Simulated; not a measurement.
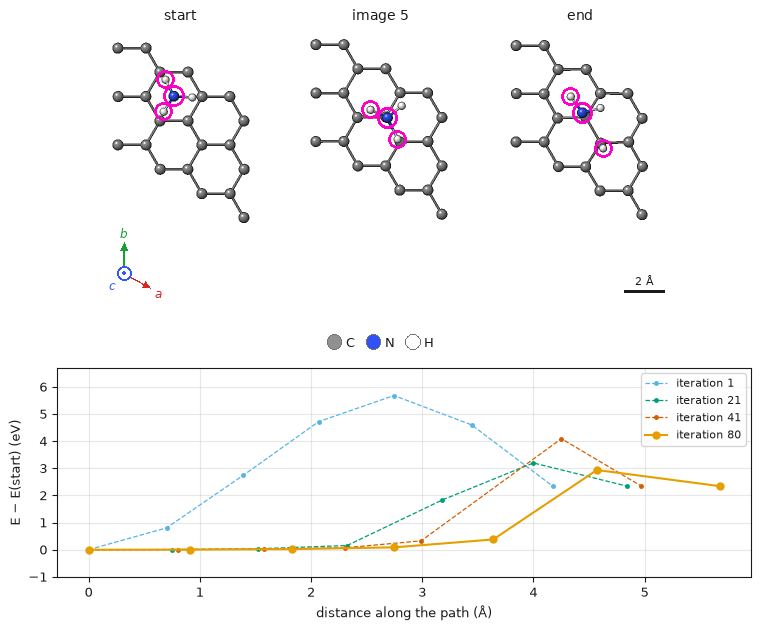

A nudged-elastic-band calculation for NH3 on graphene monolayer (22 atoms in the cell). Images are numbered from 0 (start) to 6 (end). The plot follows the band through its iterations. A ball-and-stick model of the simulation cell, with the vacuum cut short (origin moved), seen along the c axis. The atoms that move most are ringed. Bonds to atoms that aren't drawn are left out.

All numbers below come from DFT PBE-D3(BJ), scalar-relativistic, plane waves, PAW.

Input
```yaml
crystal:
  lattice:
    - [7.398, 0.0, 0.0]
    - [-3.699, 6.406856, 0.0]
    - [0.0, 0.0, 11.0]
  atoms:
    - { symbol: C, position: [-0.00037352, -0.00251922, 0.05350268] }
    - { symbol: C, position: [0.22333044, 0.1093222, 0.05348323] }
    - { symbol: C, position: [-0.00020733, 0.33286379, 0.05347702] }
    - { symbol: C, position: [0.22316876, 0.44456747, 0.05345542] }
    - { symbol: C, position: [0.001704, 0.66604544, 0.05403654] }
    - { symbol: C, position: [0.2212699, 0.77582424, 0.05400062] }
    - { symbol: C, position: [0.33310149, -0.00044078, 0.05389746] }
    - { symbol: C, position: [0.55648413, 0.11120796, 0.05400069] }
    - { symbol: C, position: [0.33500407, 0.3326914, 0.05350078] }
    - { symbol: C, position: [0.55455742, 0.44245495, 0.05394177] }
    - { symbol: C, position: [0.33292642, 0.66408525, 0.05387948] }
    - { symbol: C, position: [0.55666853, 0.77598356, 0.05399818] }
    - { symbol: C, position: [0.66840373, -0.00060713, 0.0538821] }
    - { symbol: C, position: [0.8879175, 0.10914773, 0.05346001] }
    - { symbol: C, position: [0.66626954, 0.33078722, 0.0540367] }
    - { symbol: C, position: [0.89001892, 0.442633, 0.05392761] }
    - { symbol: C, position: [0.66644468, 0.66621523, 0.05403728] }
    - { symbol: C, position: [0.88985506, 0.77792996, 0.05394181] }
    - { symbol: "N", position: [0.11034652, 0.22258774, 0.36732502] }
    - { symbol: H, position: [0.02969028, 0.07549707, 0.33170155] }
    - { symbol: H, position: [0.25716092, 0.28792692, 0.33140764] }
    - { symbol: H, position: [0.04473774, 0.30295229, 0.33019751] }
basis:
  ecutwfc: 420.0
kpoints:
  mp_grid: { grid: [2, 2, 1] }
hamiltonian:
  xc: pbe
  dispersion: d3bj
scf:
  occupations: { method: gaussian, width: 0.02 }
  lower_state_search: "off"
neb:
  images: 5
  f_tol: 0.05
  initial_path: idpp
  max_iterations: 80
  optimiser: fire
  final_atoms:
    - { symbol: C, position: [-0.01814279, 0.00765707, 0.07553056] }
    - { symbol: C, position: [0.20360911, 0.12663664, 0.12220808] }
    - { symbol: C, position: [-0.01376989, 0.34440928, 0.063678] }
    - { symbol: C, position: [0.20918946, 0.45607902, 0.06347508] }
    - { symbol: C, position: [-0.01161604, 0.67747513, 0.06635746] }
    - { symbol: C, position: [0.20444892, 0.78394183, 0.07183813] }
    - { symbol: C, position: [0.32392172, 0.00643132, 0.11308721] }
    - { symbol: C, position: [0.54634165, 0.12576452, 0.07233847] }
    - { symbol: C, position: [0.32228125, 0.34793887, 0.07423651] }
    - { symbol: C, position: [0.53877522, 0.45497457, 0.06580426] }
    - { symbol: C, position: [0.31791677, 0.67621646, 0.06315962] }
    - { symbol: C, position: [0.54172106, 0.78888239, 0.06365561] }
    - { symbol: C, position: [0.65424057, 0.01229108, 0.06394081] }
    - { symbol: C, position: [0.87456141, 0.12101629, 0.06460477] }
    - { symbol: C, position: [0.65271753, 0.34187114, 0.06589516] }
    - { symbol: C, position: [0.87621149, 0.45422934, 0.06104184] }
    - { symbol: C, position: [0.65178193, 0.67877547, 0.06071494] }
    - { symbol: C, position: [0.87527549, 0.79160431, 0.06700866] }
    - { symbol: "N", position: [0.17824241, 0.14288925, 0.25736151] }
    - { symbol: H, position: [0.3430232, -0.01915911, 0.21094823] }
    - { symbol: H, position: [0.3219222, 0.24754141, 0.2921858] }
    - { symbol: H, position: [0.08622463, 0.20807135, 0.27183837] }
  order_check: true
```

Command:
```bash
dft run input.yaml --threads 1 --pin off --max-ram 3072MiB --backend cpu --events-out ev --progress --plain --runs-dir out
```

Q: Judge this run.

A: The result isn't final. The band hadn't converged when the run stopped after 80 iterations. The barrier read from it is provisional: over the last two iterations the highest image moved from 2.64 eV to 2.94 eV. The first iteration put the highest image at 5.68 eV. The highest point, image 5, lies 2.94 eV above the start and 0.59 eV above the end; the end is at +2.34 eV relative to the start.

Limits of the set-up: the periodic images lie only 7.4 Å apart, so the values are limited by the cell's size.

Cost: 27 min on 1 thread of Intel(R) Xeon(R) 6975P-C (Granite Rapids), with other jobs on the host, peak memory 0.98 GiB.
